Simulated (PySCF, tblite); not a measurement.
# CHNO: protonation, NMR shifts, part 2 of 2

tblite 0.8.0 and PySCF 2.14.0. Atoms count from 0. Earlier steps stand in the parts before.

## 12. Optimising the geometry with GFN2-xTB

This step treats CH2NO+, `[NH+]#CO`.

What the job is given:

```
{"job": {"kind": "relax", "xc": "GFN2-xTB", "basis": "xTB"}, "charge": 1, "multiplicity": 1}
N     -0.681200     0.268500    -0.168800
C      0.451000     0.056000    -0.450400
O      1.590300    -0.060800    -0.759000
H     -1.319300    -0.238800     0.411600
H      1.667700    -0.006000    -1.734600
```

Standard output:

```text
step      E/eV     max force
  0    -261.89542    4.312
  1    -261.45495   15.308
  2    -262.00733    1.001
  3    -262.05187    0.817
  4    -262.19819    1.447
  5    -262.26570    0.808
  6    -262.28119    0.552
  7    -262.29521    0.800
  8    -262.30798    0.870
  9    -262.31561    0.446
 10    -262.31812    0.178
 11    -262.31935    0.253
 12    -262.32182    0.394
 13    -262.32504    0.399
 14    -262.32790    0.214
 15    -262.32867    0.132
 16    -262.32890    0.044
 17    -262.32918    0.064
 18    -262.32947    0.047
 19    -262.32950    0.026
 20    -262.32951    0.015
 21    -262.32952    0.012
 22    -262.32953    0.009
```

Step by step: (the energy doesn't fall at every step)

```csv
step,energy from step 0 (eV),largest force (eV/Å)
0,0.0000,4.3117
1,0.4405,15.3083
2,-0.1119,1.0008
3,-0.1565,0.8175
4,-0.3028,1.4470
5,-0.3703,0.8080
6,-0.3858,0.5523
7,-0.3998,0.7998
8,-0.4126,0.8703
9,-0.4202,0.4458
10,-0.4227,0.1782
11,-0.4239,0.2532
12,-0.4264,0.3940
13,-0.4296,0.3992
14,-0.4325,0.2137
15,-0.4332,0.1321
16,-0.4335,0.0440
17,-0.4338,0.0639
18,-0.4341,0.0466
19,-0.4341,0.0257
20,-0.4341,0.0154
21,-0.4341,0.0117
22,-0.4341,0.0086
```

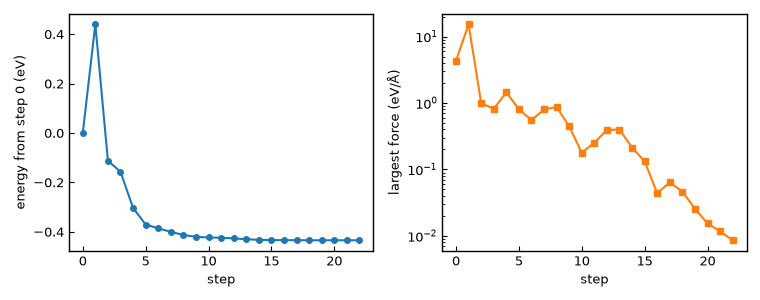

Energy and force, step by step.

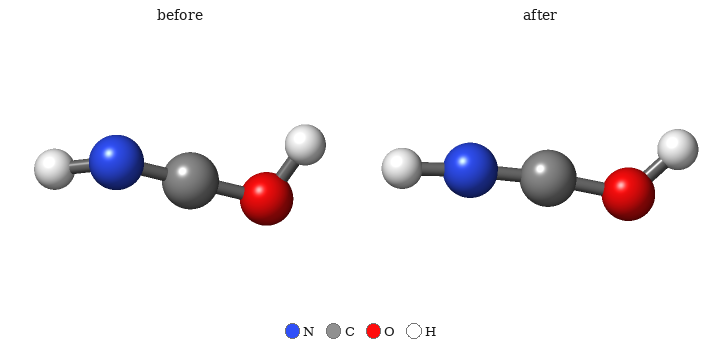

Before and after, at one scale.

Close pairs (by a distance rule), those that changed most:

```csv
bond,before (Å),after (Å),change (Å)
N0–C1,1.186,1.152,-0.034
C1–O2,1.186,1.204,+0.018
O2–H4,0.980,0.977,-0.003
N0–H3,1.001,1.003,+0.002
```

The end geometry stands in the next job.

## 13. Infrared spectrum with GFN2-xTB

What the job is given:

```
{"job": {"kind": "ir", "xc": "GFN2-xTB", "basis": "xTB"}, "charge": 1, "multiplicity": 1}
N     -0.632646    -0.015706    -0.019118
C      0.420716     0.020066    -0.483156
O      1.561152     0.076075    -0.865774
H     -1.518296    -0.036423     0.451219
H      1.877671    -0.025081    -1.784419
```

Standard output:

```text
mode    cm-1     km/mol
  1     263.3    197.55
  2     383.3     67.98
  3     536.4     72.49
  4     543.0    211.63
  5     850.9    355.10
  6    1303.3    109.19
  7    2522.9    494.92
  8    3264.8    493.09
  9    3487.9    682.32
ZPE 78.689  H(298)-E 91.920  G(298)-E 17.019 kJ/mol  S 251.22 J/(mol K)
```

Which atoms move in the most intense modes:

```csv
cm⁻¹,km/mol,atoms
263,197.6,"H3 43 %, C1 29 %, N0 26 %"
536,72.5,"H3 44 %, C1 42 %"
543,211.6,"H3 70 %, C1 14 %, H4 12 %"
851,355.1,"H4 74 %, O2 14 %"
1303,109.2,"O2 54 %, N0 36 %"
2523,494.9,"C1 69 %, N0 21 %"
3265,493.1,H4 94 %
3488,682.3,"H3 88 %, N0 11 %"
```

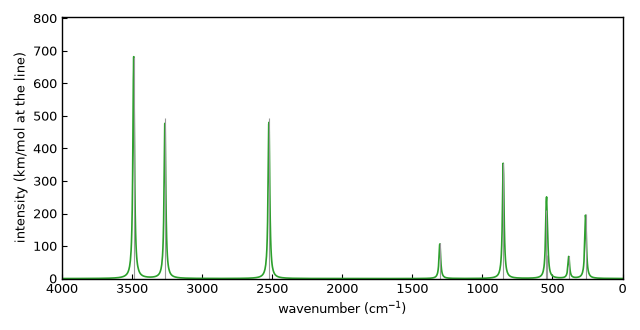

The infrared spectrum from these modes, unscaled. Lines are broadened to a width of 14 cm⁻¹ (Lorentzian).

## 14. Optimising the geometry at PBE0-D3(BJ)/def2-SVP

This step treats CH₂NO+, `[NH+]#CO`.

What the job is given:

```
{"job": {"xc": "PBE0", "basis": "def2-SVP", "d3": "d3bj", "grid": 1, "kind": "geom"}, "charge": 1, "multiplicity": 1}
N     -0.632646    -0.015706    -0.019118
C      0.420716     0.020066    -0.483156
O      1.561152     0.076075    -0.865774
H     -1.518296    -0.036423     0.451219
H      1.877671    -0.025081    -1.784419
```

Standard output:

```text
step   0  E = -168.63262154  max force = 0.043218
step   1  E = -168.63460286  max force = 0.007006
step   2  E = -168.63459620  max force = 0.005921
step   3  E = -168.63479187  max force = 0.001400
step   4  E = -168.63479780  max force = 0.000508
step   5  E = -168.63479157  max force = 0.001069
step   6  E = -168.63479995  max force = 0.000261
optimisation converged
```

Run time: 4.6 s. Hardware: 1 thread of Intel Xeon Platinum 8488C, shared host.

The steps of the relaxation:

```csv
step,energy from step 0 (eV),largest force component (eV/Å)
0,0.0000,2.2224
1,-0.0539,0.3603
2,-0.0537,0.3045
3,-0.0591,0.0720
4,-0.0592,0.0261
5,-0.0590,0.0550
6,-0.0593,0.0134
```

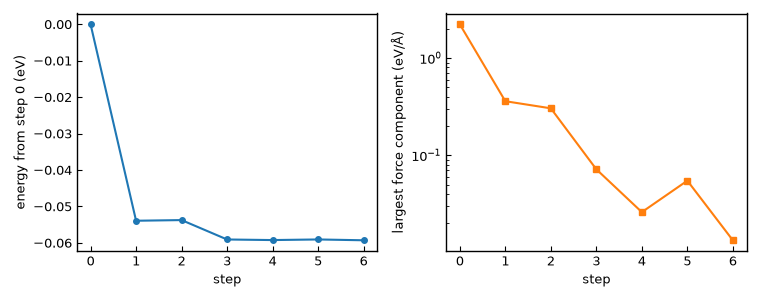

Energy and force, step by step.

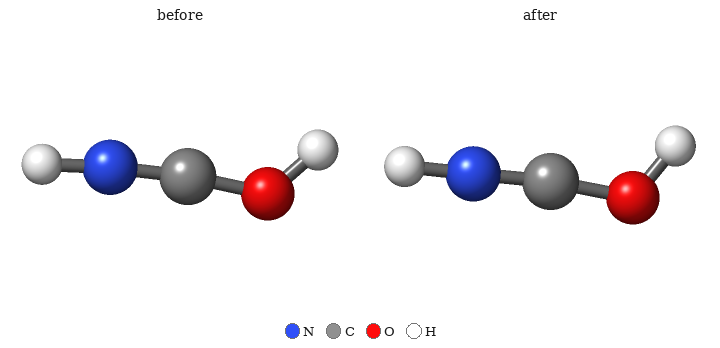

Before and after, at one scale.

Close pairs (by a distance rule), those that changed most:

```csv
bond,before (Å),after (Å),change (Å)
C1–O2,1.204,1.235,+0.030
N0–H3,1.003,1.017,+0.014
O2–H4,0.977,0.982,+0.005
N0–C1,1.152,1.147,-0.004
```

The next job starts from the end point, and lists it.

```csv
at the end point,value
point group (found at 0.08 Å tolerance),Cs
"rotational constants (GHz, main isotopes)","766.2, 10.050, 9.920"
```

## 15. Harmonic vibrations (CH2NO+, [NH+]#CO): PBE0-D3(BJ)/def2-SVP

What the job is given:

```
{"job": {"xc": "PBE0", "basis": "def2-SVP", "d3": "d3bj", "grid": 2, "kind": "hessian"}, "charge": 1, "multiplicity": 1}
N     -0.596057     0.007067     0.022306
C      0.445471     0.022551    -0.458941
O      1.609527     0.061111    -0.868699
H     -1.521824    -0.013450     0.441976
H      1.771610    -0.060538    -1.829106
```

Standard output:

```text
coarse grid: 4480 points
cycle   1  E = -168.5602675415  dE =  9.435e-01  |g| = 4.980e-01  |ddm| = 2.517e+00
cycle   2  E = -168.5134125786  dE =  4.685e-02  |g| = 7.149e-01  |ddm| = 7.535e-01
cycle   3  E = -168.6090369567  dE = -9.562e-02  |g| = 8.434e-02  |ddm| = 4.691e-01
cycle   4  E = -168.6096765523  dE = -6.396e-04  |g| = 6.399e-02  |ddm| = 8.699e-02
cycle   5  E = -168.6105341464  dE = -8.576e-04  |g| = 3.875e-03  |ddm| = 4.142e-02
cycle   6  E = -168.6105368063  dE = -2.660e-06  |g| = 8.543e-04  |ddm| = 2.886e-03
final grid: 44152 points
cycle   7  E = -168.6347993670  dE = -6.606e-06  |g| = 6.352e-03  |ddm| = 1.281e-02
cycle   8  E = -168.6347832747  dE =  1.609e-05  |g| = 1.099e-02  |ddm| = 1.081e-02
cycle   9  E = -168.6348068786  dE = -2.360e-05  |g| = 1.569e-03  |ddm| = 7.211e-03
cycle  10  E = -168.6348074191  dE = -5.405e-07  |g| = 2.808e-04  |ddm| = 1.158e-03
cycle  11  E = -168.6348074336  dE = -1.446e-08  |g| = 4.142e-05  |ddm| = 1.944e-04
cycle  12  E = -168.6348074339  dE = -3.827e-10  |g| = 4.568e-06  |ddm| = 3.327e-05
cycle  13  E = -168.6348074339  dE = -5.059e-12  |g| = 6.053e-07  |ddm| = 4.588e-06
converged SCF energy = -168.6348074339

mode    cm-1
  1     473.9
  2     491.5
  3     554.9
  4     622.1
  5    1031.5
  6    1284.9
  7    2561.6
  8    3660.8
  9    3708.8
ZPE 86.072  H(298)-E 98.230  G(298)-E 24.944 kJ/mol  S 245.80 J/(mol K)
```

It took 14 s on 1 thread of Intel Xeon Platinum 8488C, shared host; peak memory 0.78 GiB.

Zero-point energy 86.07 kJ/mol (xTB gave 78.69).

## 16. Single point (CH₂NO+, [NH+]#CO): wB97X-D3(BJ)/def2-TZVP

Geometry: PBE0-D3(BJ)/def2-SVP.

What the job is given:

```
{"job": {"kind": "sp", "xc": "wB97X", "basis": "def2-TZVP", "d3": "d3bj", "grid": 2}, "charge": 1, "multiplicity": 1}
N     -0.596057     0.007067     0.022306
C      0.445471     0.022551    -0.458941
O      1.609527     0.061111    -0.868699
H     -1.521824    -0.013450     0.441976
H      1.771610    -0.060538    -1.829106
```

Standard output:

```text
coarse grid: 4480 points
cycle   1  E = -168.9860158095  dE =  1.007e+00  |g| = 5.508e-01  |ddm| = 1.850e+00
cycle   2  E = -169.0102086879  dE = -2.419e-02  |g| = 5.144e-01  |ddm| = 5.529e-01
cycle   3  E = -169.0544751578  dE = -4.427e-02  |g| = 8.026e-02  |ddm| = 2.358e-01
cycle   4  E = -169.0554806854  dE = -1.006e-03  |g| = 3.467e-02  |ddm| = 5.511e-02
cycle   5  E = -169.0556798640  dE = -1.992e-04  |g| = 1.427e-02  |ddm| = 2.057e-02
cycle   6  E = -169.0557163679  dE = -3.650e-05  |g| = 2.188e-03  |ddm| = 7.083e-03
cycle   7  E = -169.0557180709  dE = -1.703e-06  |g| = 6.017e-04  |ddm| = 2.017e-03
final grid: 44152 points
cycle   8  E = -169.0507328389  dE = -2.197e-05  |g| = 2.745e-03  |ddm| = 2.592e-02
cycle   9  E = -169.0507328446  dE = -5.720e-09  |g| = 2.665e-03  |ddm| = 2.329e-03
cycle  10  E = -169.0507339248  dE = -1.080e-06  |g| = 3.173e-04  |ddm| = 1.115e-03
cycle  11  E = -169.0507339407  dE = -1.590e-08  |g| = 2.029e-04  |ddm| = 2.136e-04
cycle  12  E = -169.0507339491  dE = -8.343e-09  |g| = 3.071e-05  |ddm| = 9.699e-05
converged SCF energy = -169.0507339491
```

Run time: 1.7 s. Hardware: 1 thread of Intel Xeon Platinum 8488C, shared host.

## 17. Protonation: wB97X-D3(BJ)/def2-TZVP

This step combines the energies above: geometries from PBE0-D3(BJ)/def2-SVP, zero-point and thermal terms from PBE0-D3(BJ)/def2-SVP.

What the job is given:

```
{"job": {"kind": "pa", "geom": {"xc": "PBE0", "basis": "def2-SVP", "d3": "d3bj", "grid": 1}, "hess": 1, "level": {"xc": "wB97X", "basis": "def2-TZVP", "d3": "d3bj"}}, "charge": 0, "multiplicity": 1}
N     -0.697473     0.274608    -0.163484
C      0.461776     0.047387    -0.427423
O      1.572898    -0.053180    -0.762157
H     -1.316762    -0.253458     0.432156
```

Output (the driver's rows laid out field by field):

```text
protonation site by site, wB97X-D3(BJ)/def2-TZVP // PBE0-D3(BJ)/def2-SVP

row 1
  formula                 CH2NO
  charge                  1
  multiplicity            1
  smiles                  [NH2+]=C=O
  kept                    yes
  pieces                  1
  point_group             C2v
  atom                    0
  element                 N
  electronic              759.63
  enthalpy                732.5
  free_energy             700.81
  share_gas               1.0

row 2
  formula                 CH2NO
  charge                  1
  multiplicity            1
  smiles                  [NH+]#CO
  kept                    yes
  pieces                  1
  point_group             Cs
  atom                    2
  element                 O
  electronic              683.17
  enthalpy                658.79
  free_energy             628.4
  share_gas               2.062e-13
```

It took 56 s on 1 thread of Intel Xeon Platinum 8488C, shared host.

Energy given off on adding a proton (kJ/mol, gas phase, 298 K for the thermal columns):

```csv
site,product,electronic,enthalpy,free energy
N0,[NH2+]=C=O,759.6,732.5,700.8
O2,[NH+]#CO,683.2,658.8,628.4
```

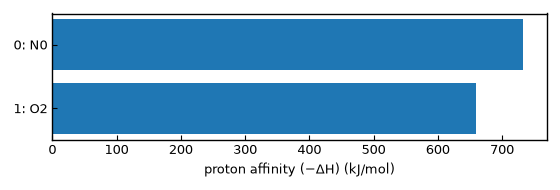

Energy given off on adding a proton, as enthalpies.

## 18. NMR shifts: GIAO PBE0/pcSseg-1

What the job is given:

```
{"job": {"kind": "nmr", "xc": "PBE0", "basis": "pcSseg-1", "pop": false}, "charge": 0, "multiplicity": 1}
N     -0.697473     0.274608    -0.163484
C      0.461776     0.047387    -0.427423
O      1.572898    -0.053180    -0.762157
H     -1.316762    -0.253458     0.432156
```

Method: GIAO PBE0/pcSseg-1 NMR shielding, non-relativistic, gas phase.

Standard output:

```text
coarse grid: 3856 points
cycle   1  E = -168.3703033479  dE =  5.554e-01  |g| = 6.765e-01  |ddm| = 1.848e+00
cycle   2  E = -168.1357378915  dE =  2.346e-01  |g| = 1.330e+00  |ddm| = 9.794e-01
cycle   3  E = -168.4439267616  dE = -3.082e-01  |g| = 2.407e-01  |ddm| = 7.296e-01
cycle   4  E = -168.4554860688  dE = -1.156e-02  |g| = 6.231e-02  |ddm| = 1.641e-01
cycle   5  E = -168.4562861152  dE = -8.000e-04  |g| = 1.049e-02  |ddm| = 4.047e-02
cycle   6  E = -168.4563104535  dE = -2.434e-05  |g| = 2.034e-03  |ddm| = 8.337e-03
cycle   7  E = -168.4563113092  dE = -8.556e-07  |g| = 2.147e-04  |ddm| = 1.283e-03
final grid: 38784 points
cycle   8  E = -168.4828325221  dE =  7.622e-06  |g| = 1.100e-02  |ddm| = 1.176e-02
cycle   9  E = -168.4827353065  dE =  9.722e-05  |g| = 2.497e-02  |ddm| = 1.803e-02
cycle  10  E = -168.4828542239  dE = -1.189e-04  |g| = 1.229e-03  |ddm| = 1.344e-02
cycle  11  E = -168.4828545732  dE = -3.493e-07  |g| = 2.965e-04  |ddm| = 8.248e-04
cycle  12  E = -168.4828545883  dE = -1.507e-08  |g| = 5.492e-05  |ddm| = 1.615e-04
cycle  13  E = -168.4828545889  dE = -5.941e-10  |g| = 1.466e-05  |ddm| = 4.044e-05
converged SCF energy = -168.4828545889

GIAO shielding tensors (ppm)
atom      isotropic    diamagn.    paramagn.     s11        s22        s33       span
  0 N      229.274     327.153     -97.878    144.573    196.278    346.972    202.400
  1 C       49.469     259.051    -209.582    -67.799    -56.911    273.117    340.916
  2 O      176.591     399.176    -222.584     27.219    127.723    374.832    347.612
  3 H       28.572      30.570      -1.998     22.442     22.702     40.572     18.130
```

Run time: 1.2 s. Hardware: 1 thread of Intel Xeon Platinum 8488C, shared host.

Shifts follow as δ = σ(reference) − σ, with reference shieldings (ppm) from runs at the same level and on the same kind of geometry: 1H TMS 31.27, 13C TMS 184.4, 15N NH3 265.7, 17O H2O 334.6. The references are single molecules in the gas phase, so shifts against H2O, NH3, PH3, H3PO4 or CFCl3 are not on the usual liquid scales and can be off by tens of ppm.

```csv
atoms,environment,σ (ppm),δ (ppm),δ scaled to CDCl3
C1,central carbon of a heterocumulene,49.5,134.9,130.5
H3,hydrogen on a heterocumulene nitrogen,28.57,2.69,–
N0,heterocumulene nitrogen,229.3,36.4,–
O2,carbonyl oxygen,176.6,158.0,–
```

The scaled column applies a straight-line fit of computed shieldings to shifts measured in CDCl3 (root-mean-square error 0.21 ppm for H, 2.0 ppm for C).

## 19. NMR shifts (CH2NO+, [NH2+]=C=O): GIAO PBE0/pcSseg-1

What the job is given:

```
{"job": {"kind": "nmr", "xc": "PBE0", "basis": "pcSseg-1", "pop": false}, "charge": 1, "multiplicity": 1}
N     -0.709000     0.025547    -0.377959
C      0.555248     0.005171    -0.481450
O      1.678460    -0.013017    -0.573298
H     -1.159998    -0.128326     0.532912
H     -1.297074     0.196741    -1.203570
```

With the program's defaults for keys left out, this is: GIAO PBE0/pcSseg-1 NMR shielding, non-relativistic, gas phase.

Standard output:

```text
coarse grid: 4480 points
cycle   1  E = -168.6317107364  dE =  9.710e-01  |g| = 6.990e-01  |ddm| = 1.967e+00
cycle   2  E = -168.1305236672  dE =  5.012e-01  |g| = 1.797e+00  |ddm| = 1.167e+00
cycle   3  E = -168.7365226628  dE = -6.060e-01  |g| = 1.206e-01  |ddm| = 8.446e-01
cycle   4  E = -168.7384130387  dE = -1.890e-03  |g| = 7.287e-02  |ddm| = 9.902e-02
cycle   5  E = -168.7395043316  dE = -1.091e-03  |g| = 1.049e-02  |ddm| = 4.033e-02
cycle   6  E = -168.7395226167  dE = -1.829e-05  |g| = 1.974e-03  |ddm| = 5.529e-03
cycle   7  E = -168.7395234650  dE = -8.483e-07  |g| = 4.378e-04  |ddm| = 1.254e-03
final grid: 44152 points
cycle   8  E = -168.7650531725  dE =  1.016e-05  |g| = 1.302e-02  |ddm| = 1.213e-02
cycle   9  E = -168.7649202920  dE =  1.329e-04  |g| = 2.984e-02  |ddm| = 1.894e-02
cycle  10  E = -168.7650837113  dE = -1.634e-04  |g| = 8.764e-04  |ddm| = 1.363e-02
cycle  11  E = -168.7650838387  dE = -1.274e-07  |g| = 1.945e-04  |ddm| = 4.354e-04
cycle  12  E = -168.7650838471  dE = -8.429e-09  |g| = 7.254e-05  |ddm| = 1.693e-04
cycle  13  E = -168.7650838483  dE = -1.154e-09  |g| = 1.688e-05  |ddm| = 4.359e-05
cycle  14  E = -168.7650838483  dE = -6.054e-11  |g| = 6.220e-07  |ddm| = 1.036e-05
converged SCF energy = -168.7650838483

GIAO shielding tensors (ppm)
atom      isotropic    diamagn.    paramagn.     s11        s22        s33       span
  0 N      218.374     322.953    -104.578    171.502    203.731    279.889    108.387
  1 C       38.045     258.835    -220.789    -69.460    -62.700    246.296    315.756
  2 O       19.623     393.871    -374.248   -221.033     25.910    253.992    475.026
  3 H       24.639      27.174      -2.535     18.829     20.548     34.541     15.712
  4 H       24.639      25.212      -0.573     18.829     20.546     34.541     15.712
```

It took 1.6 s on 1 thread of Intel Xeon Platinum 8488C, shared host.

The references, computed at this level on geometries of the same kind, shield at (ppm): 1H TMS 31.27, 13C TMS 184.4, 15N NH3 265.7, 17O H2O 334.6. Their shielding less the atom's gives the shift. The references are single molecules in the gas phase, so shifts against H2O, NH3, PH3, H3PO4 or CFCl3 are not on the usual liquid scales and can be off by tens of ppm. Atoms listed in one row are averaged.

```csv
atoms,environment,σ (ppm),δ (ppm)
C1,central carbon of a heterocumulene,38.0,146.4
"H3, H4",hydrogen on a nitrogen bonded to C,24.64,6.63
N0,"nitrogen bonded to C, 2 H",218.4,47.3
O2,carbonyl oxygen,19.6,314.9
```

## 20. NMR shifts (CH2NO+, [NH+]#CO): GIAO PBE0/pcSseg-1

What the job is given:

```
{"job": {"kind": "nmr", "xc": "PBE0", "basis": "pcSseg-1", "pop": false}, "charge": 1, "multiplicity": 1}
N     -0.596057     0.007067     0.022306
C      0.445471     0.022551    -0.458941
O      1.609527     0.061111    -0.868699
H     -1.521824    -0.013450     0.441976
H      1.771610    -0.060538    -1.829106
```

With the program's defaults for keys left out, this is: GIAO PBE0/pcSseg-1 NMR shielding, non-relativistic, gas phase.

Standard output:

```text
coarse grid: 4480 points
cycle   1  E = -168.6633606550  dE =  9.683e-01  |g| = 5.004e-01  |ddm| = 1.956e+00
cycle   2  E = -168.6162824527  dE =  4.708e-02  |g| = 7.286e-01  |ddm| = 5.507e-01
cycle   3  E = -168.7105919777  dE = -9.431e-02  |g| = 9.118e-02  |ddm| = 3.357e-01
cycle   4  E = -168.7113508020  dE = -7.588e-04  |g| = 6.815e-02  |ddm| = 7.181e-02
cycle   5  E = -168.7122754452  dE = -9.246e-04  |g| = 5.052e-03  |ddm| = 3.452e-02
cycle   6  E = -168.7122793806  dE = -3.935e-06  |g| = 1.001e-03  |ddm| = 2.623e-03
final grid: 44152 points
cycle   7  E = -168.7370328819  dE = -5.952e-06  |g| = 7.195e-03  |ddm| = 1.182e-02
cycle   8  E = -168.7370141416  dE =  1.874e-05  |g| = 1.231e-02  |ddm| = 9.011e-03
cycle   9  E = -168.7370417225  dE = -2.758e-05  |g| = 1.741e-03  |ddm| = 6.202e-03
cycle  10  E = -168.7370423654  dE = -6.428e-07  |g| = 3.236e-04  |ddm| = 9.305e-04
cycle  11  E = -168.7370423828  dE = -1.746e-08  |g| = 5.574e-05  |ddm| = 1.620e-04
cycle  12  E = -168.7370423835  dE = -6.472e-10  |g| = 5.274e-06  |ddm| = 3.295e-05
converged SCF energy = -168.7370423835

GIAO shielding tensors (ppm)
atom      isotropic    diamagn.    paramagn.     s11        s22        s33       span
  0 N      173.926     326.307    -152.381     76.871    117.758    327.148    250.277
  1 C       83.110     258.875    -175.764    -19.506    -12.971    281.808    301.314
  2 O      281.050     386.470    -105.420    216.349    245.922    380.879    164.529
  3 H       24.980      27.138      -2.157     18.292     18.473     38.176     19.884
  4 H       23.946      24.846      -0.899     16.259     17.786     37.794     21.535
```

Wall time 1.5 s (1 thread of Intel Xeon Platinum 8488C, shared host).

The references, computed at this level on geometries of the same kind, shield at (ppm): 1H TMS 31.27, 13C TMS 184.4, 15N NH3 265.7, 17O H2O 334.6. Their shielding less the atom's gives the shift. The references are single molecules in the gas phase, so shifts against H2O, NH3, PH3, H3PO4 or CFCl3 are not on the usual liquid scales and can be off by tens of ppm.

```csv
atoms,environment,σ (ppm),δ (ppm)
C1,nitrilium-type carbon,83.1,101.3
H4,hydrogen on an oxygen bonded to C,23.95,7.32
H3,hydrogen on a nitrogen bonded to C,24.98,6.29
N0,"nitrogen bonded to C, H",173.9,91.7
O2,"oxygen bonded to C, H",281.1,53.5
```

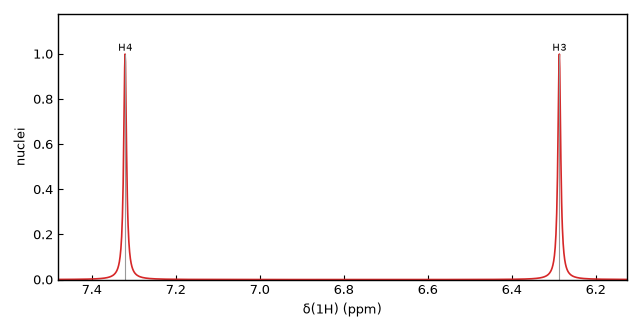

1H lines at the computed shifts, without couplings. Lines are broadened to a width of 0.01 ppm (Lorentzian).

## 21. Spectra of the species

What the job is given:

```
{"job": {"kind": "pa", "geom": {"xc": "PBE0", "basis": "def2-SVP", "d3": "d3bj", "grid": 1}, "hess": 1, "level": {"xc": "wB97X", "basis": "def2-TZVP", "d3": "d3bj"}, "spectra": true}, "charge": 0, "multiplicity": 1}
N     -0.697473     0.274608    -0.163484
C      0.461776     0.047387    -0.427423
O      1.572898    -0.053180    -0.762157
H     -1.316762    -0.253458     0.432156
```

Standard output:

```text
nmr N=C=O +0: GIAO PBE0/pcSseg-1 NMR shielding, non-relativistic, gas phase
nmr [NH2+]=C=O +1: GIAO PBE0/pcSseg-1 NMR shielding, non-relativistic, gas phase
nmr [NH+]#CO +1: GIAO PBE0/pcSseg-1 NMR shielding, non-relativistic, gas phase
```

Wall time 4.5 s (1 thread of Intel Xeon Platinum 8488C, shared host).

This step only lists the spectra that were run on the species above.

## 22. Results

This closing draws on all 2 parts.

| quantity | value |
| --- | --- |
| strongest single infrared mode (GFN2-xTB) | 2512 cm⁻¹, 969 km/mol |
| zero-point energy (GFN2-xTB) | 13.3 kcal/mol |
| point group | Cs |
| rotational constants (main isotopes) | 955.04, 11.07, 10.94 GHz |
| proton affinity (−ΔH), N0 (wB97X-D3(BJ)/def2-TZVP) | 732.5 kJ/mol |
| proton affinity (−ΔH), O2 (wB97X-D3(BJ)/def2-TZVP) | 658.8 kJ/mol |
| 13C shifts against TMS (PBE0/pcSseg-1) | 134.9 ppm |
| 1H shifts against TMS (PBE0/pcSseg-1) | 2.69 ppm |
| 15N shifts against NH3 (PBE0/pcSseg-1) | 36.4 ppm |
| 17O shifts against H2O (PBE0/pcSseg-1) | 158.0 ppm |

In words: No mode is imaginary among the 6: a minimum at this level. The strongest single mode, at 2512 cm⁻¹, moves mainly C1. Unscaled tight-binding wavenumbers are off by several per cent, some by more. Its intensities can rank the bands wrongly. The optimisation took 4 steps and gained 0.046 eV; among the close pairs (by a distance rule), N0–C1 changed most, from 1.191 to 1.210 Å (PBE0/def2-SVP). At wB97X-D3(BJ)/def2-TZVP the proton affinity (−ΔH) runs from 658.8 kJ/mol (O2) to 732.5 kJ/mol (N0).
